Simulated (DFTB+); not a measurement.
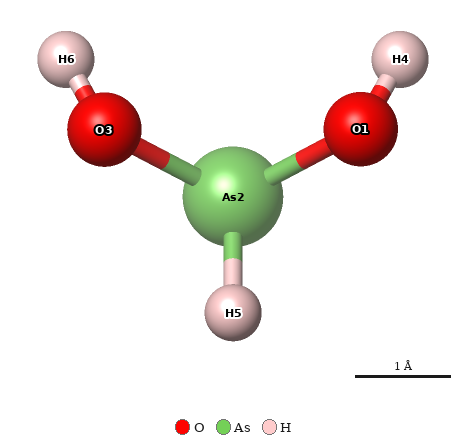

Figure 1. The structure (ball-and-stick view, seen on its broad side; atoms are numbered from 1 in the order of the input). Bond lengths as drawn: As–H 1.49 Å, As–O 1.78 Å and H–O 0.96 Å.

## Run report: AsH3O2, single-point calculation

The run: single-point calculation of AsH3O2, SMILES O[AsH]O. Method and program: GFN1-xTB, R-SCC, dispersion built in, COSMO solvent methanole (DFTB+ 25.1).

The geometry comes from this level: GFN2-xTB.

The input (dftb_in.hsd)
```
# GFN1-XTB single point
Geometry = xyzFormat {
  <<< "geo.xyz"
}
Hamiltonian = xTB {
  Method = "GFN1-xTB"
  Charge = 0
  Solvation = Cosmo {
    Solvent = fromName {
      "methanole"
    }
    RadiiScaling {
      O = 1.1
      As = 1.1
      H = 1.1
    }
    AngularGrid = 26
    FreeEnergyShift [kcal/mol] = 0.0
    Solver = DomainDecomposition {
      MaxMoment = 10
      Accuracy = 1e-08
    }
  }
}
Options {
  WriteResultsTag = Yes
}
ParserOptions {
  ParserVersion = 14
}
```

File geo.xyz
```
6

O     -1.314870    -0.045410    -0.469720
As     0.426230     0.295150    -0.600780
O      0.905540    -0.122530     1.061280
H     -1.563930    -0.873080    -0.879490
H      0.219370     1.724690    -0.231640
H      1.327670    -0.978820     1.120350
```

Machine: 1 thread of AMD EPYC (Zen 2), 64 GiB of memory available, shared host.

Run as:
```bash
dftb+ > run.log
```

The program's output
```
|  DFTB+ development version (commit: a23bfb2)

Reading input file 'dftb_in.hsd'
Parser version: 14

--------------------------------------------------------------------------------

Processed input in HSD format written to 'dftb_pin.hsd'

Starting initialization...
--------------------------------------------------------------------------------
OpenMP threads:              1
Chosen random seed:          1641527923
Current stacksize:           unlimited
Mode:                        Static calculation
Self consistent charges:     Yes
SCC-tolerance:                 0.100000E-04
Max. scc iterations:                    100
Shell resolved Hubbard:      Yes
Spin polarisation:           No
Nr. of up electrons:            10.000000
Nr. of down electrons:          10.000000
Periodic boundaries:         No
Electronic solver:           Relatively robust
Mixer:                       Broyden mixer
Mixing parameter:                  0.200000
Nr. of chrg. vec. in memory:            100
Max. SCC-cycles:                        100
tblite library version:      0.3.0
-> parametrization:          GFN1-xTB
-> repulsion:                Yes
-> dispersion:               Yes
-> halogen bonding:          Yes
-> electrostatics:           Yes
   -> isotropic:             Yes
   -> anisotropic:           No
   -> third-order:           Yes
Electronic temperature:              0.950045E-03 H      0.258520E-01 eV
Initial charges:             Set automatically (system chrg:   0.000E+00)
Included shells:             O:  s, p
                            As:  s, p, d
                             H:  s, s2
Solvation:                   conductor like screening model
Dielectric constant:           3.360000E+01
Free energy shift:             0.000000E+00 H      0.000000E+00 eV
Grid points:                   1.560000E+02 total            26 per atom
Solver:                      domain decomposition
SASA model:                  No
Solvated fields rescaled:    Yes
Extra options:
                             Mulliken analysis

--------------------------------------------------------------------------------

***  Geometry step: 0

 iSCC Total electronic   Diff electronic      SCC error
    1   -0.12863189E+02    0.00000000E+00    0.13851162E+01
    2   -0.13458161E+02   -0.12863189E+02    0.75397446E+00
    3   -0.13474669E+02   -0.59497155E+00    0.39036004E+00
    4   -0.13469764E+02   -0.16508298E-01    0.26330138E+00
    5   -0.13450679E+02    0.49053987E-02    0.23133512E+00
    6   -0.13486080E+02    0.19084837E-01    0.26097734E-01
    7   -0.13486203E+02   -0.35401019E-01    0.23938056E-01
    8   -0.13486494E+02   -0.12280735E-03    0.10855046E-01
    9   -0.13486554E+02   -0.29124912E-03    0.51443634E-02
   10   -0.13486570E+02   -0.59785279E-04    0.12994308E-02
   11   -0.13486571E+02   -0.16594460E-04    0.86537818E-03
   12   -0.13486572E+02   -0.66257450E-06    0.20076130E-05

Total Energy:                      -13.4367371141 H         -365.6322 eV
Extrapolated to 0K:                -13.4367371141 H         -365.6322 eV
Total Mermin free energy:          -13.4367371141 H         -365.6322 eV
Force related energy:              -13.4367371141 H         -365.6322 eV

Cavity information written to dftbp.cosmo

--------------------------------------------------------------------------------
--------------------------------------------------------------------------------
SCC                                    +       0.05 ( 95.2%)       0.06 ( 95.1%)
--------------------------------------------------------------------------------
Missing                                +       0.00 (  4.8%)       0.00 (  4.9%)
Total                                  =       0.05 (100.0%)       0.06 (100.0%)
--------------------------------------------------------------------------------
```

File detailed.out
```
Fermi distribution function

Calculation with static geometry

********************************************************************************
 iSCC Total electronic   Diff electronic      SCC error
   12   -0.13486572E+02   -0.66257450E-06    0.20076130E-05
********************************************************************************

 Total charge:    -0.00000000

 Atomic gross charges (e)
 Atom           Charge
    1      -0.55775333
    2       0.25739594
    3      -0.54686688
    4       0.39758484
    5       0.04996147
    6       0.39967796

Nr. of electrons (up):     20.00000000
Atom populations (up)
 Atom       Population
    1       6.55775333
    2       4.74260406
    3       6.54686688
    4       0.60241516
    5       0.95003853
    6       0.60032204

l-shell populations (up)
 Atom Sh.   l       Population
    1   1   0       1.70104018
    1   2   1       4.85671315
    2   1   0       1.79989259
    2   2   1       2.42541136
    2   3   2       0.51730011
    3   1   0       1.69905530
    3   2   1       4.84781158
    4   1   0       0.57181240
    4   2   0       0.03060275
    5   1   0       0.93809217
    5   2   0       0.01194635
    6   1   0       0.56999839
    6   2   0       0.03032365

Orbital populations (up)
 Atom Sh.   l   m       Population  Label
    1   1   0   0       1.70104018  s
    1   2   1  -1       1.54920354  p_y
    1   2   1   0       1.76832762  p_z
    1   2   1   1       1.53918199  p_x
    2   1   0   0       1.79989259  s
    2   2   1  -1       0.93812259  p_y
    2   2   1   0       0.82685290  p_z
    2   2   1   1       0.66043586  p_x
    2   3   2  -2       0.11921255  d_xy
    2   3   2  -1       0.17934056  d_yz
    2   3   2   0       0.03914380  d_z2
    2   3   2   1       0.12669844  d_xz
    2   3   2   2       0.05290476  d_x2-y2
    3   1   0   0       1.69905530  s
    3   2   1  -1       1.52289751  p_y
    3   2   1   0       1.57086083  p_z
    3   2   1   1       1.75405324  p_x
    4   1   0   0       0.57181240  s
    4   2   0   0       0.03060275  s2
    5   1   0   0       0.93809217  s
    5   2   0   0       0.01194635  s2
    6   1   0   0       0.56999839  s
    6   2   0   0       0.03032365  s2

Fermi level:                        -0.3433621179 H           -9.3434 eV
Band energy:                       -12.4052456325 H         -337.5639 eV
TS:                                  0.0000000000 H            0.0000 eV
Band free energy (E-TS):           -12.4052456325 H         -337.5639 eV
Extrapolated E(0K):                -12.4052456325 H         -337.5639 eV
Input / Output electrons (q):     20.0000000000     20.0000000000

Energy H0:                         -13.5639461168 H         -369.0938 eV
Energy SCC:                          0.0980714705 H            2.6687 eV
Solvation energy:                   -0.0206969510 H           -0.5632 eV
Total Electronic energy:           -13.4865715973 H         -366.9883 eV
Repulsive energy:                    0.0510652870 H            1.3896 eV
Halogen correction energy:           0.0000000000 H            0.0000 eV
Total energy:                      -13.4367371141 H         -365.6322 eV
Extrapolated to 0:                 -13.4367371141 H         -365.6322 eV
Total Mermin free energy:          -13.4367371141 H         -365.6322 eV
Force related energy:              -13.4367371141 H         -365.6322 eV

Non-constrained calculation

SCC converged

Dipole moment:    0.72203146   -1.93817552   -1.11500522 au
Dipole moment:    1.83522107   -4.92635119   -2.83406081 Debye
```

File band.out
```
 KPT            1  SPIN            1  KWEIGHT    1.0000000000000000
     1    -22.1533  2.00000
     2    -21.2068  2.00000
     3    -19.8784  2.00000
     4    -16.7731  2.00000
     5    -16.6403  2.00000
     6    -15.6511  2.00000
     7    -15.5009  2.00000
     8    -14.3182  2.00000
     9    -14.2764  2.00000
    10    -12.3835  2.00000
    11     -6.3032  0.00000
    12     -5.5380  0.00000
    13     -3.2393  0.00000
    14     -3.1419  0.00000
    15     -2.2736  0.00000
    16     -0.4030  0.00000
    17      0.2658  0.00000
    18      1.6187  0.00000
    19      2.4827  0.00000
    20     10.1946  0.00000
    21     10.4968  0.00000
    22     16.7228  0.00000
    23     20.8171  0.00000
```

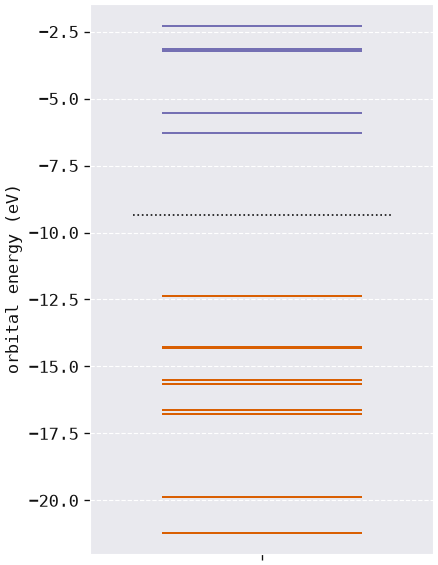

Figure 2. Orbital energies near the frontier; the dotted line parts filled from empty levels, and levels within 0.02 eV of each other stand side by side. Highest filled −12.38 eV, lowest empty −6.30 eV, 6.08 eV apart.

Key numbers

| quantity | value |
| --- | --- |
| outcome | converged |
| total energy | −13.436737 hartree |
| solvation energy | −0.020697 hartree |
| basis functions | 23 |
| HOMO | −12.38 eV |
| LUMO | −6.30 eV |
| dipole moment | 5.97 D |
| peak memory | 0.07 GiB |

Notes

Settings chosen away from the usual ones: angular_grid. These settings are looser than, or depart from, a standard set-up, so the numbers are not reference values for this system.

Cost: the DFTB+ run behind this (6 atoms in its input) took 0.1 s of wall time on one thread of AMD EPYC 7R32 (Zen 2). The machine was shared, so the time is rough.
